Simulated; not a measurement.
System: NaAgBr2 (invented, alpha-NaFeO2 type), space group R-3m.

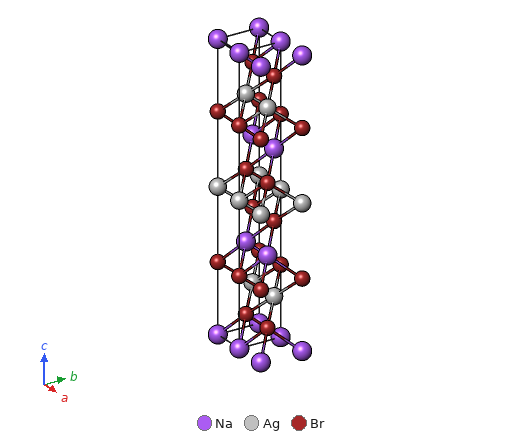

The structure (sodium purple, silver light grey, bromine red). Bonds to atoms that aren't drawn are left out. 2×1×1 conventional cells are drawn. Some periodic images of atoms are drawn too.

Symmetry: R-3m, No. 166, trigonal system. Conventional cell: a = 4.145 Å, b = 4.145 Å, c = 19.704 Å, α = 90.00°, β = 90.00°, γ = 120.00°. Nearest to Na lie 6 Br at 2.96 Å. Nearest to Ag lie 6 Br at 2.85 Å. Br has 3 Ag at 2.85 Å and 3 Na at 2.96 Å nearest. Farther neighbours and most contacts between anions are not listed.

```cif
data_structure
_symmetry_space_group_name_H-M 'P 1'
_symmetry_Int_Tables_number 1
_cell_length_a 6.9905
_cell_length_b 6.9905
_cell_length_c 6.9905
_cell_angle_alpha 34.494
_cell_angle_beta 34.494
_cell_angle_gamma 34.494
_cell_volume 97.74
loop_
_atom_site_label
_atom_site_type_symbol
_atom_site_fract_x
_atom_site_fract_y
_atom_site_fract_z
_atom_site_occupancy
Na1 Na 0.00000 0.00000 0.00000 1
Ag2 Ag 0.50000 0.50000 0.50000 1
Br3 Br 0.24531 0.24531 0.24531 1
Br4 Br 0.75469 0.75469 0.75469 1
```

Method: DFT PBEsol, scalar-relativistic, plane waves, PAW; PAW set soft_1. Run with cutoff 420 eV, 9×9×9 k-mesh, Gaussian occupations, smearing width 0.01 eV, band mesh 12×12×12, PAW set soft 1. Semilocal functionals usually give gaps that are too small, and light masses that are too light along with them. Spin–orbit coupling is left out, which can shift and split bands of the heavier elements. The structure was built on a prototype and is not known to exist; its stability against other structures was not tested.

Q: Give the electronic bands at this level of theory.

The 42 valence electrons fill 21 bands exactly, which allows a gap. The path shows an indirect gap of 2.00 eV (valence top at T, conduction bottom at Γ). The least direct gap is 2.10 eV.

The electronic bands at the labelled points (eV, zero at the Fermi level of the run; v1 is the highest filled band, c1 the lowest empty one):

| point | v4 | v3 | v2 | v1 | c1 | c2 | c3 | c4 |
| --- | --- | --- | --- | --- | --- | --- | --- | --- |
| Γ | -2.31 | -2.14 | -1.10 | -1.10 | 1.00 | 3.38 | 6.49 | 6.49 |
| T | -2.45 | -2.45 | -1.00 | -1.00 | 2.52 | 3.18 | 6.27 | 6.85 |
| H2 | -2.61 | -2.57 | -1.52 | -1.38 | 3.46 | 4.88 | 5.66 | 6.16 |
| jump to H0 | -2.61 | -2.57 | -1.52 | -1.38 | 3.46 | 4.88 | 5.66 | 6.16 |
| L | -2.89 | -2.69 | -1.52 | -1.24 | 3.19 | 4.43 | 5.96 | 6.19 |
| Γ | -2.31 | -2.14 | -1.10 | -1.10 | 1.00 | 3.38 | 6.49 | 6.49 |
| S0 | -2.60 | -2.57 | -1.50 | -1.40 | 3.48 | 5.15 | 5.47 | 6.20 |
| jump to S2 | -2.60 | -2.57 | -1.50 | -1.40 | 3.48 | 5.15 | 5.47 | 6.20 |
| F | -2.89 | -2.73 | -1.09 | -1.07 | 2.37 | 3.56 | 5.47 | 6.74 |
| Γ | -2.31 | -2.14 | -1.10 | -1.10 | 1.00 | 3.38 | 6.49 | 6.49 |

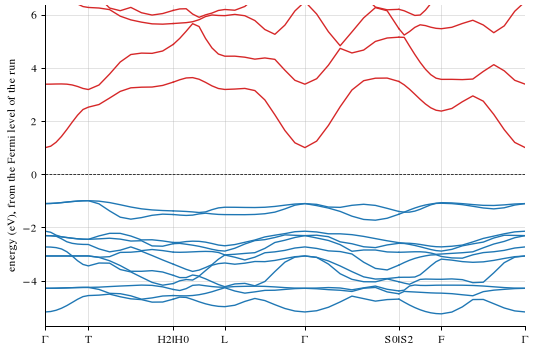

Electronic bands along the path; lines of filled and empty bands in two colours.

Measured cost of this study's runs, whether or not they are used above (PBEsol, NaAgBr2, 4 atoms, cutoff 420 eV), all on 4 threads of Arm Neoverse V2, shared host:

| run | k-mesh | dense mesh | runs | wall time |
| --- | --- | --- | --- | --- |
| SCF | 6×6×6 | – | 1 | 4.1 s |
| relaxation of atoms | 9×9×9 | – | 1 | 5.9 s |
| SCF, dense-mesh levels and bands, from a saved state | 9×9×9 | 12×12×12 | 1 | 7 s |
| SCF and states at listed k-points, from a saved state | 9×9×9 | – | 1 | 5.7 s |
| relaxation of atoms and states at listed k-points | 6×6×6 | – | 6 | 3.7 to 7.2 s each |
| DFPT phonons | 9×9×9 | – | 1 | 3.5 min |

Each time is that of one step. Some steps read the files of earlier runs, which need not all be listed here.

[Launcher and loader lines and one remark on files are left out of these logs.]

[Logs are printed without paths, hosts, clocks, repeated set-up lines and the standing remarks that a program may print on its own settings, such as how far it seeks lower states.]

[Hosts, paths, dates, database ids (printed as entryN), source tags and the programs' standing remarks are cut or masked in the printed files.]
